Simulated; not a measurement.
A series of calculations on CH6BFO

## 1. Relaxation

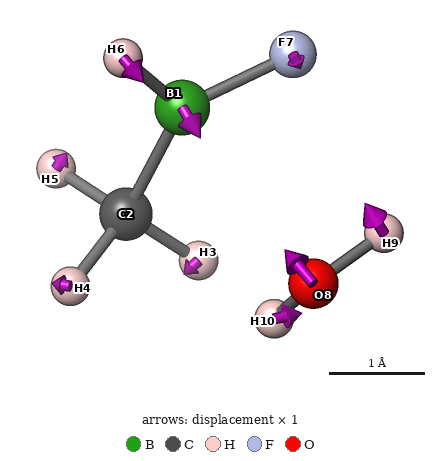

A relaxation of CH₆BFO. The starting structure is drawn; purple arrows show the displacements, at their true length. The two geometries are superimposed by the best rigid fit.

The picture is a ball-and-stick view, seen from a free direction.

The run was meant to prepare an end point of a later path (reaction) calculation, from a guessed geometry; whether the relaxed structure still is that end point isn't judged here.

Level of theory: RKS LDA/def2-SVP.

The input:
```yaml
crystal:
  periodic: [false, false, false]
  atoms:
    - { symbol: B, position_ang: [0.10418, 0.172124, 0.246633] }
    - { symbol: C, position_ang: [0.030598, 0.230064, 1.824468] }
    - { symbol: H, position_ang: [-0.943481, -0.115048, 2.236575] }
    - { symbol: H, position_ang: [0.876157, -0.309295, 2.304749] }
    - { symbol: H, position_ang: [0.148236, 1.294442, 2.139323] }
    - { symbol: H, position_ang: [1.135787, 0.319045, -0.393401] }
    - { symbol: F, position_ang: [-1.033794, 0.160061, -0.447884] }
    - { symbol: O, position_ang: [-0.141114, -2.406673, 0.422141] }
    - { symbol: H, position_ang: [-0.965621, -2.214646, -0.068908] }
    - { symbol: H, position_ang: [-0.314447, -1.996473, 1.308004] }
basis:
  gaussian: { orbitals: def2-SVP }
hamiltonian:
  xc: lda
relax:
  f_tol: 0.03
  max_steps: 50
output:
  orbitals: {}
```

Run as
```bash
dft run input.yaml --threads 2 --pin off --max-ram 3072MiB --backend cpu --events-out ev --progress --plain --runs-dir out
```

What did the optimiser do to the structure, and how much energy did it gain?

After 11 accepted moves (12 points after the start) the energy has fallen by 0.521 eV. Largest force component: 0.67 eV/Å at the start, 0.012 eV/Å at the end. The line search rejected the trial step at point 6 of the run, counted from 0. O8 moves most after the best rigid fit: 0.53 Å. By element the largest moves are O 0.53 Å, H 0.46 Å, B 0.40 Å, F 0.20 Å, C 0.07 Å. Some distances before and after: B1–O8 2.596 → 1.670 Å, B1–F7 1.333 → 1.388 Å, B1–H6 1.223 → 1.233 Å, O8–H9 0.979 → 0.986 Å. New bonds form, among them: B1–O8 (2.60 → 1.67 Å). Bond angles that change, for instance: C2–B1–H6 123.9° → 119.0°, C2–B1–F7 118.7° → 115.1°, H6–B1–F7 116.6° → 113.4°.

## 2. Relaxation

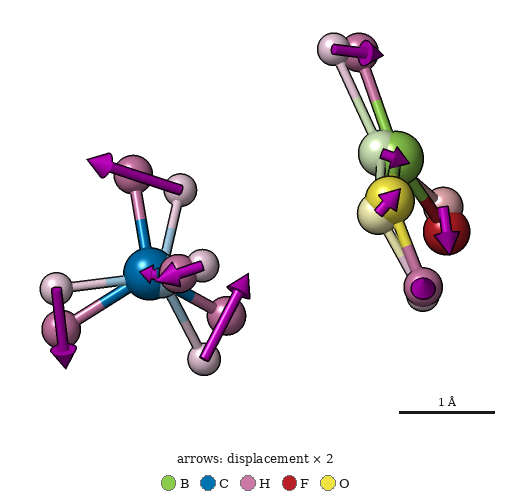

A relaxation of CH6BFO. The starting structure is drawn faded, the final one solid; purple arrows show the displacements, magnified 2 times. The two geometries are superimposed by the best rigid fit.

The picture is a ball-and-stick view, seen at a tilt.

The run was meant to prepare an end point of a later path (reaction) calculation, from a guessed geometry; whether the relaxed structure still is that end point isn't judged here.

Computed with RKS LDA/def2-SVP.

Input file:
```yaml
crystal:
  periodic: [false, false, false]
  atoms:
    - { symbol: B, position_ang: [-0.045675, -0.432151, -0.445244] }
    - { symbol: C, position_ang: [0.023529, -0.170622, 2.343782] }
    - { symbol: H, position_ang: [-1.064282, -0.131024, 2.550684] }
    - { symbol: H, position_ang: [0.590434, -0.284233, 3.291316] }
    - { symbol: H, position_ang: [0.327297, 0.772363, 1.849824] }
    - { symbol: H, position_ang: [0.990598, 0.181953, -0.577428] }
    - { symbol: F, position_ang: [-1.211395, 0.19844, -0.435802] }
    - { symbol: O, position_ang: [-0.019749, -1.802878, -0.381104] }
    - { symbol: H, position_ang: [-0.928743, -2.161661, -0.30624] }
    - { symbol: H, position_ang: [0.234487, -1.036587, 1.681913] }
basis:
  gaussian: { orbitals: def2-SVP }
hamiltonian:
  xc: lda
relax:
  f_tol: 0.03
  max_steps: 50
```

Launched with:
```bash
dft run input.yaml --threads 2 --pin off --max-ram 3072MiB --backend cpu --events-out ev --progress --plain --runs-dir out
```

**Which element moves most?**

Hydrogen: up to 0.59 Å, against 0.27 Å for fluorine.

**Describe the change and its energy.**

After 14 accepted moves (18 points after the start) the energy has fallen by 6.42 kJ/mol. The largest force component goes from 1.1 to 0.018 eV/Å. The line search rejected the trial steps at points 7, 11, 16, 17 of the run, counted from 0. The forces were under the threshold at step 6 (counted from 0), but the run went on from there. The largest move after the best rigid fit is that of H5, 0.59 Å. By element the largest moves are H 0.59 Å, F 0.27 Å, O 0.18 Å, B 0.16 Å, C 0.12 Å. Near-neighbour distances that change, for instance: B1–O8 1.372 → 1.341 Å. The run took 16 s on 2 threads of Arm Neoverse V2, on a shared host, peak memory 0.14 GiB.

Limits of the set-up: the start holds two separate molecules, 2.2 Å apart at their closest, whose relative position is a soft coordinate and is computed without a dispersion correction.

## 3. Path

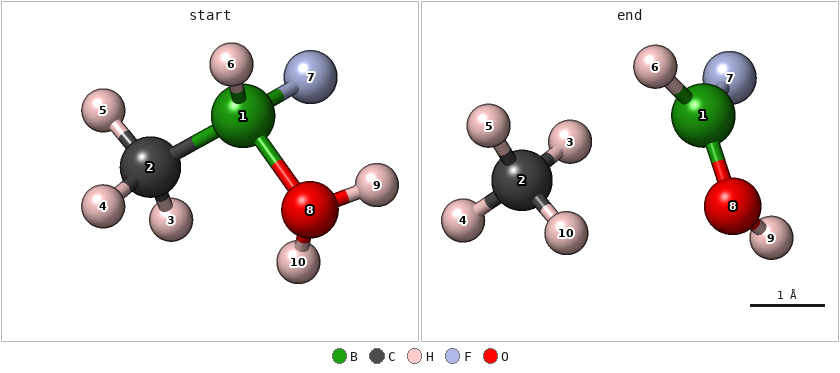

The two relaxed end points of a path for CH$_{6}$BFO. The picture is a ball-and-stick view, seen at a tilt.

These are results of RKS LDA/def2-SVP, not measurements.

Settings: 7 movable images; climbing image; force threshold 0.03 eV/Å; iteration limit 60.

Start:
```xyz
10

B     0.0425   -0.2120    0.3488
C     0.0740    0.2146    1.8697
H    -0.8312   -0.1284    2.4291
H     0.9781   -0.1403    2.4097
H     0.0736    1.3239    1.9439
H     1.0443   -0.0250   -0.3453
F    -1.1458    0.0602   -0.3148
O    -0.0643   -1.8777    0.4005
H    -0.6594   -2.0377   -0.3694
H    -0.6153   -2.0441    1.1995
```

End:
```xyz
10

B    -0.1584   -0.5282   -0.5372
C     0.0869   -0.0679    2.4104
H    -0.9209    0.2657    2.0956
H     0.1354   -0.1396    3.5140
H     0.8391    0.6630    2.0535
H     0.7903    0.1950   -0.7658
F    -1.3729   -0.0094   -0.3890
O     0.0139   -1.8570   -0.4772
H    -0.8243   -2.3297   -0.2969
H     0.3073   -1.0584    1.9641
```

> Predict the minimum-energy path and its barrier.

Forward barrier 72.2 kJ/mol, backward barrier 159.3 kJ/mol, with image 3 at the top; the reaction energy is −87.1 kJ/mol. Breaking: B1–C2 (1.58 → 1.76 at the top → 2.99 Å), O8–H10 (0.98 → 1.26 at the top → 2.59 Å). Forming: C2–H10 (2.45 → 1.38 at the top → 1.11 Å). The band is converged. At the top, the vibrational analysis gives one imaginary mode (1079i cm⁻¹), as a transition state must have.

Energies of the converged images:

```json
{"image": "0", "path (Å)": "0.00", "E (kJ/mol)": "0.0"}
{"image": "1", "path (Å)": "0.46", "E (kJ/mol)": "2.2"}
{"image": "2", "path (Å)": "0.92", "E (kJ/mol)": "27.0"}
{"image": "3", "path (Å)": "1.39", "E (kJ/mol)": "72.2"}
{"image": "4", "path (Å)": "2.15", "E (kJ/mol)": "-45.1"}
{"image": "5", "path (Å)": "2.91", "E (kJ/mol)": "-84.4"}
{"image": "6", "path (Å)": "3.67", "E (kJ/mol)": "-85.9"}
{"image": "7", "path (Å)": "4.43", "E (kJ/mol)": "-86.5"}
{"image": "8", "path (Å)": "5.19", "E (kJ/mol)": "-87.1"}
```

The geometry at the top of the path:

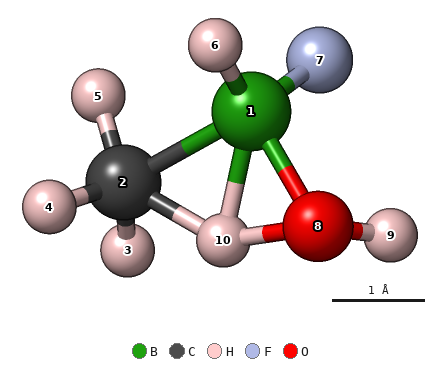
